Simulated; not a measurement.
# Li2O (111) on Al(111): work function and capacitance, part 3 of 7

How does Li2O (111) on Al(111) act as a gate dielectric or work-function layer?

Plane-wave DFT, PBE-D3(BJ), built-in PAW.

So far, work function, upper face (eV): step 2 (the bare metal) 4.06; step 3 (25 atoms, units 1) 2.96.

## 5. Single point, 25 atoms, units 1, field -0.1 V/Å

File input.yaml:

```yaml
crystal:
  lattice:
    - [5.6583213037, 7.0e-10, 0.0]
    - [-2.8291606525, 4.9002499914, 0.0]
    - [0.0, 0.0, 28.5086761203]
  atoms:
    - { symbol: Al, position: [0.0, 0.0, 0.3156933686] }
    - { symbol: Al, position: [0.0, 0.5, 0.3156933686] }
    - { symbol: Al, position: [0.5, 0.0, 0.3156933686] }
    - { symbol: Al, position: [0.5, 0.5, 0.3156933686] }
    - { symbol: Al, position: [0.3333333333, 0.1666666667, 0.3985149042] }
    - { symbol: Al, position: [0.3333333333, 0.6666666667, 0.3985149042] }
    - { symbol: Al, position: [0.8333333333, 0.1666666667, 0.3985149042] }
    - { symbol: Al, position: [0.8333333333, 0.6666666667, 0.3985149042] }
    - { symbol: Al, position: [0.1666666667, 0.3333333333, 0.4785902966] }
    - { symbol: Al, position: [0.1629161861, 0.8318006242, 0.4778720103] }
    - { symbol: Al, position: [0.6688844381, 0.3370838139, 0.4778720103] }
    - { symbol: Al, position: [0.6681993758, 0.8311155619, 0.4778720103] }
    - { symbol: Al, position: [-0.0051711163, 0.0002053495, 0.561078178] }
    - { symbol: Al, position: [0.0053764658, 0.5051711163, 0.561078178] }
    - { symbol: Al, position: [0.5, 0.0, 0.5543929702] }
    - { symbol: Al, position: [0.4997946505, 0.4946235342, 0.561078178] }
    - { symbol: Li, position: [0.1666666667, 0.3333333333, 0.6501075592] }
    - { symbol: Li, position: [0.5, 0.0, 0.6510348652] }
    - { symbol: Li, position: [0.8333333333, 0.6666666667, 0.6500180403] }
    - { symbol: O, position: [0.1653795454, 0.6655401226, 0.673774778] }
    - { symbol: O, position: [0.5001605771, 0.3346204546, 0.673774778] }
    - { symbol: O, position: [0.8344598774, -0.0001605771, 0.673774778] }
    - { symbol: Li, position: [0.1650960822, -0.0001709525, 0.6945348555] }
    - { symbol: Li, position: [0.5001709525, 0.6652670347, 0.6945348555] }
    - { symbol: Li, position: [0.8347329653, 0.3349039178, 0.6945348555] }
kpoints:
  mp_grid: { grid: [6, 6, 1] }
hamiltonian:
  xc: pbe
  dispersion: d3bj
scf:
  occupations: { method: fermi_dirac, width: 0.1 }
  convergence: { dr2_threshold: 1.0e-10 }
efield:
  axis: 3
  dipole_correction: true
  ramp_position: 0.97
  ramp_width: 0.06
  amplitude: -0.1
output:
  write_potential: true
  write_density: true
  volumetric_format: npy
```

Started as:

```console
> dft run input.yaml --threads 4 --pin off --max-ram 8192MiB --backend cpu --events-out ev --progress --plain --runs-dir out
```

Numbers of over 12 decimals in the logs are rounded to 6 here.

Log:

```text
[...]
Crystal: 25 atoms, lattice volume = 790.465 Å³
Basis set: ecut = 420 eV, 15479 PW (Γ)
Bands: 67, of which v1, the nominal top of the filled ones, is band 42 counted from 1 (41 counted from 0)
Symmetry: 3 space group operations
[...]
k-points: 8 of 36 (time reversal used)
[...]
SCF iter   1: F=—  HF=-11555.635900 eV  |F-HF|=—  |Δ(HF+E_count)|=         —  Δρ=5.72e-2  dr2=7.09e1  ethr=3.10e-3  p=-0.216 e·Å  D=-4.93e-2 V/Å  ΔV_dip=1.41 eV  dr2_dipole=1.60e1  V_vac-E_F(+/−)=6.39/7.62 eV  ⟨swp⟩=12.0  Hψ=3352  notcnv=0  defer=18
[...]
SCF iter  16: F=-11541.069434 eV  HF=-11541.069434 eV  |F-HF|=4.73e-11  |Δ(HF+E_count)|=  1.62e-10  Δρ=7.90e-8  dr2=8.95e-11  ethr=1.00e-12  p=-0.042 e·Å  D=-9.53e-3 V/Å  ΔV_dip=0.27 eV  dr2_dipole=1.34e-12  V_vac-E_F(+/−)=2.24/4.60 eV  ⟨swp⟩=25.6  Hψ=3981  notcnv=0
SCF 1 converged in 16 iterations: F = -11541.069434 eV  dr2 = 8.95e-11
[...]
SCF converged after 16 iterations
Free energy (F): -11541.069434 eV
[...]
Internal energy: -11540.822955 eV  (E = F + TS)
E sigma→0 (E₀):  -11540.946194 eV
Entropy (-TS):   -0.246479 eV (-9.859 meV/atom)
Fermi energy:    1.097020 eV
Dipole field:    D = -0.009527 V/Å  (p = -0.041616 e·Å, saw-weighted, corrected)
Work function:   not extracted (applied field tilts the vacuum); planar V_es + V_field profile in the machine report
[...]
--- Band table (eV; the first three rows and the last of 8) ---
  k-point 0: bands = [... 38 lower, -0.5138, -0.1872, -0.1872, 0.6701, 0.9211, 1.0504, 1.0647, 1.0647, ... 21 higher]
  k-point 1: bands = [... 38 lower, -0.2526, -0.0835, -0.0218, 0.3482, 0.4910, 0.8292, 0.9401, 1.5906, ... 21 higher]
  k-point 2: bands = [... 38 lower, 0.1844, 0.2358, 0.7523, 1.2571, 1.3565, 1.3725, 1.7895, 1.9085, ... 21 higher]
  k-point 7: bands = [... 38 lower, -0.1834, 0.4163, 0.4315, 1.5126, 2.2439, 2.2950, 2.3715, 2.9733, ... 21 higher]
```

The job ended after 54 s (4 threads of Arm Neoverse N1, shared host; peak memory 1.6 GiB; 3.3 min of CPU time).

This step gave:

```
energy at zero smearing : -11540.9462 eV
dipole along the normal : -0.04162 e·Å
```

The dipole is -0.0416 e·Å.

## 6. Relaxing in the field, 25 atoms, units 1, field 0.1 V/Å

Now the atoms may follow the field. A weak field makes forces of meV/Å to tens of meV/Å, so the force tolerance is set well below the usual one.

Edit input.yaml of step 5 so:

```diff
@@ -44,3 +44,7 @@
   ramp_width: 0.06
-  amplitude: -0.1
+  amplitude: 0.1
+relax:
+  f_tol: 0.001
+  max_steps: 60
+  constraints: [{ sites: [0, 1, 2, 3, 4, 5, 6, 7] }]
 output:
```

Log:

```text
[...]
Crystal: 25 atoms, lattice volume = 790.465 Å³
Basis set: ecut = 420 eV, 15479 PW (Γ), exchange–correlation on 80×80×384 points (8 copies of the dense FFT grid, shifted against one another)
Bands: 67, of which v1, the nominal top of the filled ones, is band 42 counted from 1 (41 counted from 0)
Symmetry: 3 space group operations
[...]
k-points: 8 of 36 (time reversal used)
[...]
SCF iter   1: F=—  HF=-11555.662658 eV  |F-HF|=—  |Δ(HF+E_count)|=         —  Δρ=5.72e-2  dr2=7.11e1  ethr=3.10e-3  p=0.215 e·Å  D=4.93e-2 V/Å  ΔV_dip=-1.41 eV  dr2_dipole=1.66e1  V_vac-E_F(+/−)=7.59/6.38 eV  ⟨swp⟩=11.8  Hψ=3390  notcnv=0  defer=14
[...]
SCF iter  15: F=-11541.100916 eV  HF=-11541.100916 eV  |F-HF|=4.00e-11  |Δ(HF+E_count)|=   1.76e-9  Δρ=4.45e-8  dr2=3.67e-11  ethr=1.00e-12  p=0.362 e·Å  D=8.28e-2 V/Å  ΔV_dip=-2.36 eV  dr2_dipole=5.31e-12  V_vac-E_F(+/−)=3.63/3.37 eV  ⟨swp⟩=6.0  Hψ=2866  notcnv=0
SCF 1 converged in 15 iterations: F = -11541.100916 eV  dr2 = 3.67e-11
[...]
relax step   1: F+E_penalty+E_count = -11541.10091614 eV  Δ(F+E_penalty+E_count) = +0.000e0 eV  max|allowed force component| = 3.972e-2 eV/Å  Δτ_max = 0.0000 Å  (15 SCF iters, accepted)
[...]
SCF iter   8: F=-11541.101273 eV  HF=-11541.101273 eV  |F-HF|=2.71e-10  |Δ(HF+E_count)|=   3.65e-9  Δρ=4.91e-8  dr2=4.73e-11  ethr=1.00e-12  p=0.368 e·Å  D=8.43e-2 V/Å  ΔV_dip=-2.40 eV  dr2_dipole=9.33e-14  V_vac-E_F(+/−)=3.58/3.37 eV  ⟨swp⟩=6.4  Hψ=2913  notcnv=0
SCF 2 converged in 8 iterations: F = -11541.101273 eV  dr2 = 4.73e-11
relax step   2: F+E_penalty+E_count = -11541.10127277 eV  Δ(F+E_penalty+E_count) = -3.566e-4 eV  max|allowed force component| = 1.046e-2 eV/Å  Δτ_max = 0.0101 Å  (8 SCF iters, accepted)
SCF iter   1: F=—  HF=-11541.101290 eV  |F-HF|=—  |Δ(HF+E_count)|=         —  Δρ=4.29e-5  dr2=1.79e-4  ethr=3.66e-6  p=0.368 e·Å  D=8.43e-2 V/Å  ΔV_dip=-2.40 eV  dr2_dipole=4.31e-5  V_vac-E_F(+/−)=3.58/3.37 eV  ⟨swp⟩=3.6  Hψ=931  notcnv=0  defer=57
[...]
SCF iter   7: F=-11541.101323 eV  HF=-11541.101323 eV  |F-HF|=1.40e-10  |Δ(HF+E_count)|=   8.54e-9  Δρ=6.03e-8  dr2=7.14e-11  ethr=1.00e-12  p=0.370 e·Å  D=8.46e-2 V/Å  ΔV_dip=-2.41 eV  dr2_dipole=1.77e-15  V_vac-E_F(+/−)=3.57/3.37 eV  ⟨swp⟩=6.1  Hψ=2894  notcnv=0
SCF 3 converged in 7 iterations: F = -11541.101323 eV  dr2 = 7.14e-11
relax step   3: F+E_penalty+E_count = -11541.10132261 eV  Δ(F+E_penalty+E_count) = -4.984e-5 eV  max|allowed force component| = 1.515e-3 eV/Å  Δτ_max = 0.0020 Å  (7 SCF iters, accepted)
[...]
relax step   4: F+E_penalty+E_count = -11541.10132324 eV  Δ(F+E_penalty+E_count) = -6.297e-7 eV  max|allowed force component| = 1.009e-3 eV/Å  Δτ_max = 0.0002 Å  (6 SCF iters, accepted)
SCF iter   1: F=—  HF=-11541.101278 eV  |F-HF|=—  |Δ(HF+E_count)|=         —  Δρ=5.50e-6  dr2=5.91e-7  ethr=1.61e-8  p=0.370 e·Å  D=8.46e-2 V/Å  ΔV_dip=-2.41 eV  dr2_dipole=2.32e-8  V_vac-E_F(+/−)=3.57/3.37 eV  ⟨swp⟩=2.1  Hψ=962  notcnv=0  defer=57
[...]
SCF iter   6: F=-11541.101324 eV  HF=-11541.101324 eV  |F-HF|=1.00e-10  |Δ(HF+E_count)|=  3.09e-10  Δρ=4.47e-8  dr2=1.52e-11  ethr=1.00e-12  p=0.370 e·Å  D=8.46e-2 V/Å  ΔV_dip=-2.41 eV  dr2_dipole=1.50e-13  V_vac-E_F(+/−)=3.57/3.37 eV  ⟨swp⟩=6.1  Hψ=2649  notcnv=0
SCF 5 converged in 6 iterations: F = -11541.101324 eV  dr2 = 1.52e-11
relax step   5: F+E_penalty+E_count = -11541.10132350 eV  Δ(F+E_penalty+E_count) = -2.666e-7 eV  max|allowed force component| = 7.597e-4 eV/Å  Δτ_max = 0.0006 Å  (6 SCF iters, accepted)
[...]
SCF converged after 6 iterations
Free energy (F): -11541.101324 eV
[...]
Internal energy: -11540.854434 eV  (E = F + TS)
E sigma→0 (E₀):  -11540.977879 eV
Entropy (-TS):   -0.246890 eV (-9.876 meV/atom)
Fermi energy:    1.059930 eV
Dipole field:    D = 0.084631 V/Å  (p = 0.369702 e·Å, saw-weighted, corrected)
Work function:   not extracted (applied field tilts the vacuum); planar V_es + V_field profile in the machine report
[...]
--- Forces (eV/Å), atoms counted from 1 ---
  atom   1  Al    -0.00461414    -0.00595456     0.11862519
  atom   2  Al    -0.00284973     0.00697324     0.11862519
  atom   3  Al    -0.00000000    -0.00000000     0.10004006
  atom   4  Al     0.00746387    -0.00101869     0.11862519
  atom   5  Al     0.00428623     0.00817460    -0.09061656
  atom   6  Al    -0.00922252    -0.00037532    -0.09061656
  atom   7  Al     0.00493630    -0.00779928    -0.09061656
  atom   8  Al    -0.00000000    -0.00000000    -0.18409836
  atom   9  Al     0.00000000     0.00000000     0.00002913
  atom  10  Al     0.00001999     0.00001190    -0.00003888
  atom  11  Al     0.00000031    -0.00002326    -0.00003888
  atom  12  Al    -0.00002030     0.00001136    -0.00003888
  atom  13  Al    -0.00002080    -0.00000693     0.00001414
  atom  14  Al     0.00000440     0.00002147     0.00001414
  atom  15  Al     0.00000000     0.00000000     0.00007068
  atom  16  Al     0.00001640    -0.00001455     0.00001414
  atom  17  Li    -0.00000000     0.00000000    -0.00006596
  atom  18  Li    -0.00000000     0.00000000     0.00010981
  atom  19  Li    -0.00000000     0.00000000    -0.00006015
  atom  20  O     -0.00036819    -0.00066460    -0.00001279
  atom  21  O     -0.00039147     0.00065116    -0.00001279
  atom  22  O      0.00075965     0.00001344    -0.00001279
  atom  23  Li    -0.00021067     0.00000311     0.00001927
  atom  24  Li     0.00010264    -0.00018400     0.00001927
  atom  25  Li     0.00010803     0.00018089     0.00001927
  max |Σ_I F_I| component: 3.66e-6 eV/Å
--- Band table (eV; the first three rows and the last of 8) ---
  k-point 0: bands = [... 38 lower, -0.5212, -0.1835, -0.1835, 0.6335, 0.8813, 1.0106, 1.0282, 1.0282, ... 21 higher]
  k-point 1: bands = [... 38 lower, -0.2547, -0.1172, -0.0520, 0.3107, 0.4576, 0.7910, 0.9040, 1.5520, ... 21 higher]
  k-point 2: bands = [... 38 lower, 0.1532, 0.2049, 0.7176, 1.2162, 1.3195, 1.3364, 1.7532, 1.8694, ... 21 higher]
  k-point 7: bands = [... 38 lower, -0.2008, 0.3823, 0.3940, 1.4759, 2.2006, 2.2520, 2.3283, 2.9356, ... 21 higher]
--- Relaxed structure (5 steps of the walk, 5 accepted, 0 SCFs on fresh bases) ---
  F+E_penalty+E_count = -11541.10132350 eV   max|allowed force component| = 7.597e-4 eV/Å
  atoms:
    - { symbol: Al, position: [-3.277470887315468e-17, 2.1272769425247718e-17, 0.315693] }
    - { symbol: Al, position: [-5.551115123125783e-17, 0.500000, 0.315693] }
    - { symbol: Al, position: [0.500000, 2.1272769430094482e-17, 0.315693] }
    - { symbol: Al, position: [0.5, 0.500000, 0.315693] }
    - { symbol: Al, position: [0.333333, 0.166667, 0.398515] }
    - { symbol: Al, position: [0.333333, 0.666667, 0.398515] }
    - { symbol: Al, position: [0.833333, 0.166667, 0.398515] }
    - { symbol: Al, position: [0.833333, 0.666667, 0.398515] }
    - { symbol: Al, position: [0.166667, 0.333333, 0.478625] }
    - { symbol: Al, position: [0.162858, 0.831797, 0.477889] }
    - { symbol: Al, position: [0.668938, 0.337142, 0.477889] }
    - { symbol: Al, position: [0.668203, 0.831062, 0.477889] }
    - { symbol: Al, position: [-0.00542363, 0.000202865, 0.561167] }
    - { symbol: Al, position: [0.00562649, 0.505424, 0.561167] }
    - { symbol: Al, position: [0.500000, 2.1272769430094482e-17, 0.554353] }
    - { symbol: Al, position: [0.499797, 0.494374, 0.561167] }
    - { symbol: Li, position: [0.166667, 0.333333, 0.649955] }
    - { symbol: Li, position: [0.500000, 2.1272769430094482e-17, 0.650841] }
    - { symbol: Li, position: [0.833333, 0.666667, 0.649867] }
    - { symbol: O, position: [0.165363, 0.665527, 0.673429] }
    - { symbol: O, position: [0.500164, 0.334637, 0.673429] }
    - { symbol: O, position: [0.834473, -0.000164131, 0.673429] }
    - { symbol: Li, position: [0.165148, -0.000170495, 0.694406] }
    - { symbol: Li, position: [0.500170, 0.665319, 0.694406] }
    - { symbol: Li, position: [0.834681, 0.334852, 0.694406] }
```

It took 1.7 min on 4 threads; peak memory 1.5 GiB; 6.5 min of CPU time.

Relaxation path:

| step | energy less that of the first step (eV) | largest force component (eV/Å) |
| --- | --- | --- |
| 1 | 0.0000 | 0.0397 |
| 2 | -0.0004 | 0.0105 |
| 3 | -0.0004 | 0.0015 |
| 4 | -0.0004 | 0.0010 |
| 5 | -0.0004 | 0.0008 |

The run keeps the 3 symmetry operations that it works with, so distortions that break them were not tested.

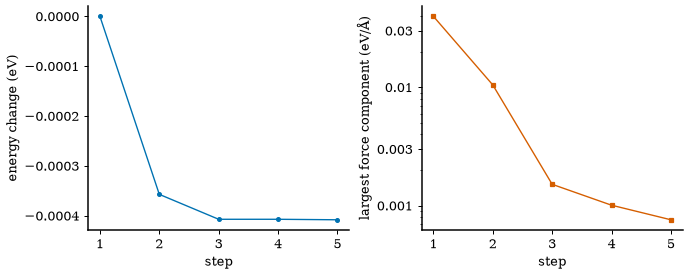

Energy and largest force along the relaxation.

The relaxed structure:

```cif
data_structure
_symmetry_space_group_name_H-M 'P 1'
_symmetry_Int_Tables_number 1
_cell_length_a 5.6583
_cell_length_b 5.6583
_cell_length_c 28.5087
_cell_angle_alpha 90.000
_cell_angle_beta 90.000
_cell_angle_gamma 120.000
_cell_volume 790.47
loop_
_atom_site_label
_atom_site_type_symbol
_atom_site_fract_x
_atom_site_fract_y
_atom_site_fract_z
_atom_site_occupancy
Al1 Al 0.00000 0.00000 0.31569 1
Al2 Al 0.00000 0.50000 0.31569 1
Al3 Al 0.50000 0.00000 0.31569 1
Al4 Al 0.50000 0.50000 0.31569 1
Al5 Al 0.33333 0.16667 0.39851 1
Al6 Al 0.33333 0.66667 0.39851 1
Al7 Al 0.83333 0.16667 0.39851 1
Al8 Al 0.83333 0.66667 0.39851 1
Al9 Al 0.16667 0.33333 0.47863 1
Al10 Al 0.16286 0.83180 0.47789 1
Al11 Al 0.66894 0.33714 0.47789 1
Al12 Al 0.66820 0.83106 0.47789 1
Al13 Al 0.99458 0.00020 0.56117 1
Al14 Al 0.00563 0.50542 0.56117 1
Al15 Al 0.50000 0.00000 0.55435 1
Al16 Al 0.49980 0.49437 0.56117 1
Li17 Li 0.16667 0.33333 0.64995 1
Li18 Li 0.50000 0.00000 0.65084 1
Li19 Li 0.83333 0.66667 0.64987 1
O20 O 0.16536 0.66553 0.67343 1
O21 O 0.50016 0.33464 0.67343 1
O22 O 0.83447 0.99984 0.67343 1
Li23 Li 0.16515 0.99983 0.69441 1
Li24 Li 0.50017 0.66532 0.69441 1
Li25 Li 0.83468 0.33485 0.69441 1
```

Numbers from this step:

```yaml
energy_at_zero_smearing: -11540.9779 eV
dipole_along_the_normal: 0.3697 e·Å
```

The relaxation took 5 steps and lowered the energy by 4.1e-4 eV; the largest force on the free atoms ends at 7.6e-4 eV/Å.

The dipole is 0.370 e·Å.

[end of part 3 of 7]

[Logs are printed without paths, hosts, clocks, repeated set-up lines and the standing remarks that a program may print on its own settings, such as how far it seeks lower states.]

[Hosts, paths, dates, database ids (printed as entryN), source tags and the programs' standing remarks are cut or masked in the printed files.]

[Maps of the electrostatic potential energy from the program leave out the sawtooth potential of an applied field or a dipole correction, so their vacuum need not be flat; planar profiles and work functions include it.]
